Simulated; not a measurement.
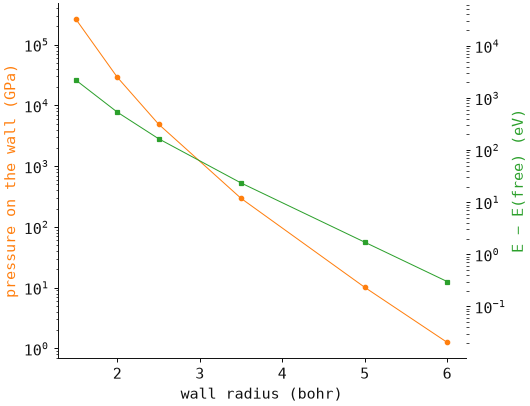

Hs⁺ (Z = 108, 107 electrons); electrons: [Rn] 5f14 6d5 7s2 (high spin). It is put inside a hard spherical wall of varying radius. The calculation used the in-house radial solver at this level: scalar-relativistic Kohn-Sham, r2SCAN, spin-polarised, spherical densities, finite nucleus. The plot shows the pressure on the wall (left axis) and the energy above the free species (right axis).

### Read the pressure and the energy cost of confinement.

The pressure grows from 1.3 GPa at 6 bohr through 300 GPa at 3.5 bohr to 260000 GPa at 1.5 bohr, and the energy above the free species from 0.300 eV through 23.4 eV to 2187 eV. The pressure is −dE/dV with V = 4πR³/3.

Run times: 9 timed runs behind this took 0.26 to 0.31 s of wall time each (median 0.28 s), on one thread (processor not recorded).
